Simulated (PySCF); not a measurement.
**NMR shielding calculation, with input and output: C$_{5}$H$_{6}$F$_{2}$O**

The run: NMR shielding calculation of C$_{5}$H$_{6}$F$_{2}$O. Method and program: GIAO BLYP/pcSseg-1 NMR shielding, non-relativistic, gas phase (PySCF 2.14.0).

The geometry comes from this level: GFN2-xTB. It belongs to a series of runs on one base structure; here: BLYP/pcSseg-1; damp 0.1. Figures and captions count atoms from 1; the log counts them from 0 in places.

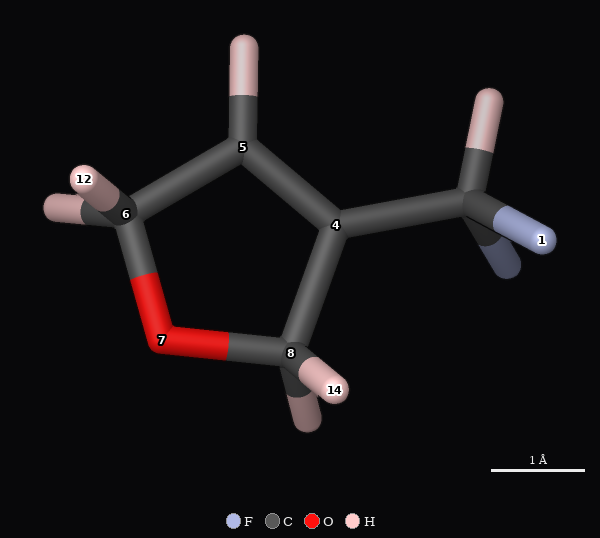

*The structure (stick view, seen at a tilt; atoms are numbered from 1 in the order of the input).*

Input file
```
{"job": {"kind": "nmr", "xc": "BLYP", "basis": "pcSseg-1", "pop": true, "scf": {"damp": 0.1}}, "charge": 0, "multiplicity": 1}
F      2.415379    -0.853708     0.860652
C      1.915992     0.031676    -0.040316
F      2.363523    -0.385297    -1.253904
C      0.425805     0.052394     0.000486
C     -0.382923     1.084168     0.192717
C     -1.801308     0.615636     0.144322
O     -1.736897    -0.782691    -0.088178
C     -0.385441    -1.197941    -0.190818
H      2.368564     1.013879     0.165271
H     -0.121564     2.112210     0.358546
H     -2.362962     1.099794    -0.667041
H     -2.329124     0.808526     1.088874
H     -0.206332    -1.652579    -1.174841
H     -0.163390    -1.946542     0.582063
```

The first line tells a small driver script what to run in PySCF; the rest is the geometry in Å.

Run on 1 CPU thread, shared host.

Command:
```bash
OMP_NUM_THREADS=1 python <driver script> task.json out
```

Log
```
damping 0.10 in the first 6 cycles
final grid: 122688 points
cycle   1  E = -468.6973246712  dE =  1.114e+00  |g| = 9.742e-01  |ddm| = 3.475e+00
cycle   2  E = -468.4321001486  dE =  2.652e-01  |g| = 1.591e+00  |ddm| = 2.279e+00
cycle   3  E = -467.8055360436  dE =  6.266e-01  |g| = 2.560e+00  |ddm| = 2.906e+00
cycle   4  E = -458.9207379243  dE =  8.885e+00  |g| = 5.253e+00  |ddm| = 1.029e+01
cycle   5  E = -409.9418237463  dE =  4.898e+01  |g| = 1.401e+01  |ddm| = 2.471e+01
cycle   6  E = -367.2283701570  dE =  4.271e+01  |g| = 1.577e+01  |ddm| = 2.736e+01
cycle   7  E = -136.7964167583  dE =  2.304e+02  |g| = 2.561e+01  |ddm| = 3.240e+01
cycle   8  E = -433.1729763951  dE = -2.964e+02  |g| = 8.755e+00  |ddm| = 7.273e+01
cycle   9  E = -401.0877516759  dE =  3.209e+01  |g| = 1.363e+01  |ddm| = 6.740e+01
cycle  10  E = -453.2238846837  dE = -5.214e+01  |g| = 5.979e+00  |ddm| = 4.218e+01
cycle  11  E = -448.1210367191  dE =  5.103e+00  |g| = 6.931e+00  |ddm| = 2.028e+01
cycle  12  E = -466.1353704887  dE = -1.801e+01  |g| = 3.133e+00  |ddm| = 1.540e+01
cycle  13  E = -467.6772404770  dE = -1.542e+00  |g| = 2.498e+00  |ddm| = 4.390e+00
cycle  14  E = -468.6603151657  dE = -9.831e-01  |g| = 8.511e-01  |ddm| = 1.188e+00
cycle  15  E = -468.8055294079  dE = -1.452e-01  |g| = 5.102e-01  |ddm| = 1.095e+00
cycle  16  E = -468.8390888545  dE = -3.356e-02  |g| = 2.858e-01  |ddm| = 4.355e-01
cycle  17  E = -468.8568105276  dE = -1.772e-02  |g| = 7.778e-02  |ddm| = 2.792e-01
cycle  18  E = -468.8576428015  dE = -8.323e-04  |g| = 5.219e-02  |ddm| = 9.347e-02
cycle  19  E = -468.8580775713  dE = -4.348e-04  |g| = 1.382e-02  |ddm| = 4.755e-02
cycle  20  E = -468.8581073843  dE = -2.981e-05  |g| = 4.181e-03  |ddm| = 1.458e-02
cycle  21  E = -468.8581109590  dE = -3.575e-06  |g| = 1.788e-03  |ddm| = 5.036e-03
cycle  22  E = -468.8581114565  dE = -4.975e-07  |g| = 1.084e-03  |ddm| = 2.109e-03
cycle  23  E = -468.8581117170  dE = -2.605e-07  |g| = 3.712e-04  |ddm| = 1.132e-03
cycle  24  E = -468.8581117406  dE = -2.362e-08  |g| = 5.968e-05  |ddm| = 3.450e-04
cycle  25  E = -468.8581117415  dE = -8.380e-10  |g| = 1.643e-05  |ddm| = 8.133e-05
converged SCF energy = -468.8581117415

GIAO shielding tensors (ppm)
atom      isotropic    diamagn.    paramagn.     s11        s22        s33       span
  0 F      285.046     472.340    -187.293    173.851    317.629    363.658    189.807
  1 C       54.017     235.595    -181.578     34.656     57.844     69.553     34.897
  2 F      282.353     472.300    -189.947    168.390    314.814    363.856    195.467
  3 C       32.972     264.566    -231.594    -62.830     49.805    111.940    174.770
  4 C       43.350     253.230    -209.880    -49.635     51.120    128.564    178.199
  5 C       90.950     245.904    -154.955     50.669     82.086    140.094     89.425
  6 O      296.438     397.093    -100.655    204.347    295.690    389.279    184.932
  7 C       95.432     244.732    -149.300     56.244     83.082    146.971     90.727
  8 H       24.791      27.977      -3.185     23.111     23.657     27.606      4.495
  9 H       25.788      33.346      -7.558     23.855     25.866     27.643      3.789
 10 H       26.419      28.315      -1.896     22.561     25.183     31.511      8.950
 11 H       26.418      28.303      -1.885     22.566     25.181     31.506      8.940
 12 H       26.307      29.208      -2.901     21.929     26.600     30.391      8.462
 13 H       26.305      29.233      -2.928     21.868     26.601     30.445      8.576
```

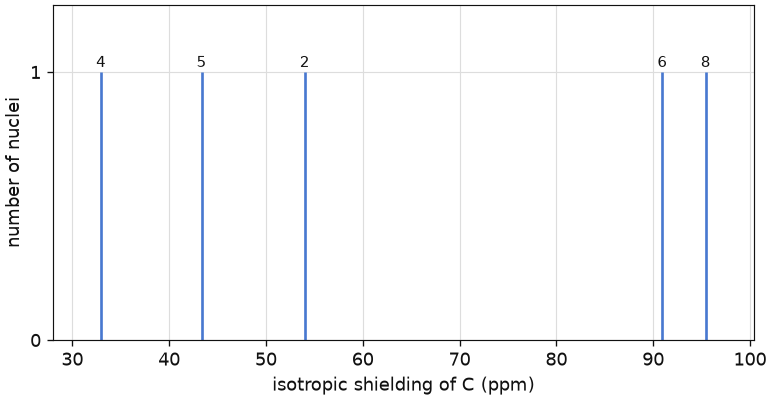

*Isotropic shieldings of the carbon nuclei in this fixed geometry, labelled by atom number; shielding grows to the right, so chemical shift grows to the left.*

The least shielded is C4 (33.0 ppm), the most shielded C8 (95.4 ppm).

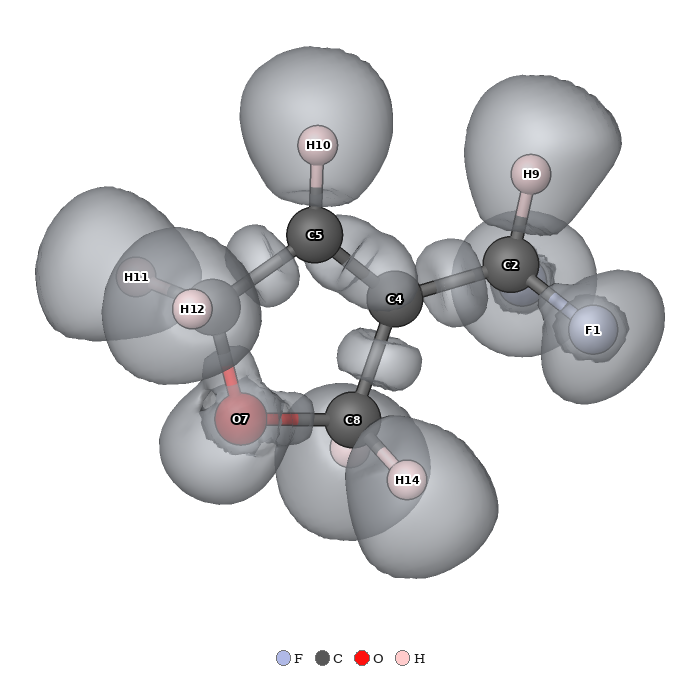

*Isosurface of the ELF at 0.75 (grey), seen at a tilt. Only the valence region is drawn (cores and ρ < 0.01 e/Å³ removed).*

Profiles from the grid: C–C (1.32 Å): the ELF peaks at about 0.90 between the atoms (a multiple bond by its length, whose ELF region spreads away from the axis).

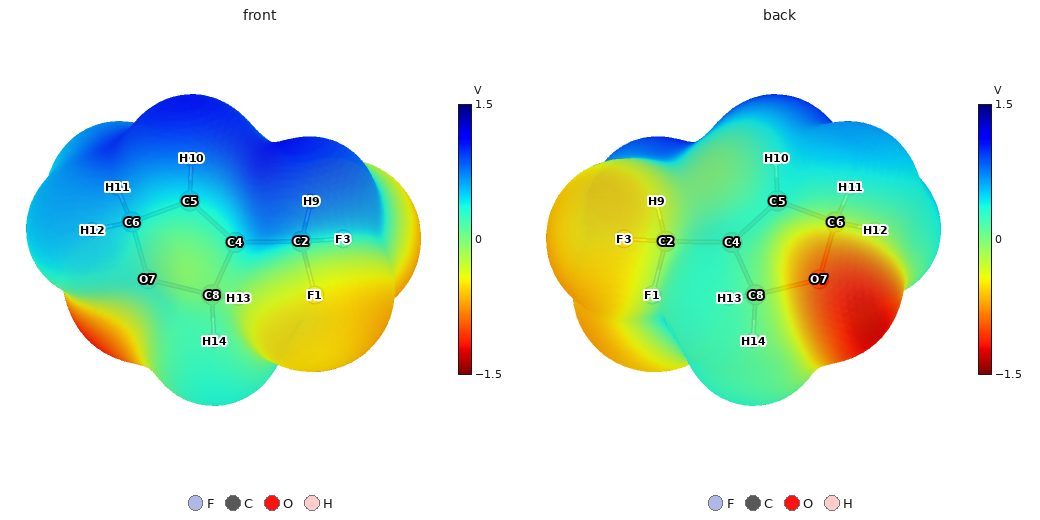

*The molecular electrostatic potential painted on the density surface at 0.001 e/bohr³, seen at a tilt and from behind; the colour scale runs from red (negative) to blue (positive).*

A positive charge is drawn to the negative regions and a negative charge to the positive ones.

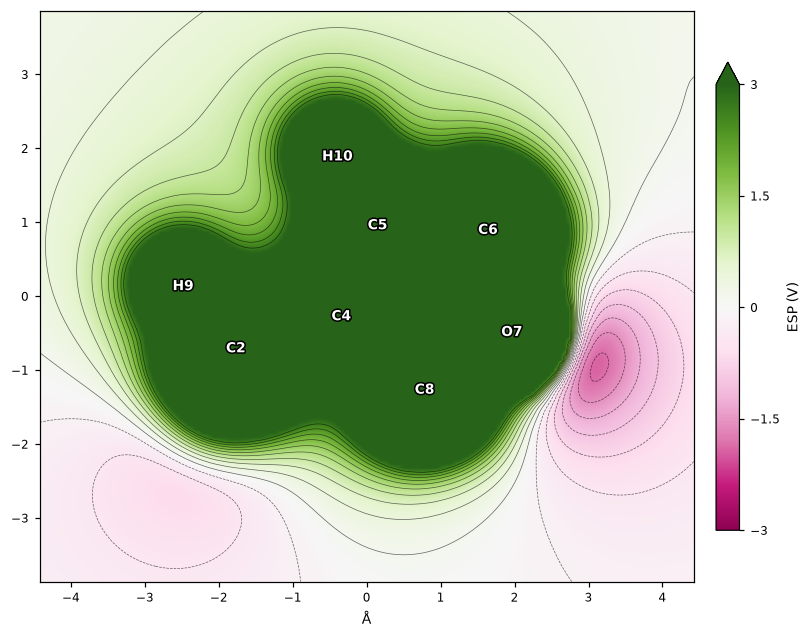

*Electrostatic potential on the plane of atoms C5, C6 and O7.*

Key numbers

```tsv
quantity	value
outcome	converged
total energy	−468.858112 hartree
HOMO	−5.53 eV
LUMO	−1.32 eV
dipole moment	2.51 D
isotropic shielding, F	282.4 to 285.0 ppm
isotropic shielding, C	33.0 to 95.4 ppm
isotropic shielding, O	296.4 ppm
isotropic shielding, H	24.8 to 26.4 ppm
wall time	45 s
peak memory	0.62 GiB
```

Notes

Settings chosen away from the usual ones: BLYP/pcSseg-1; damp 0.1.

Hardware: one thread of Arm Neoverse V2. The machine was shared with other jobs.
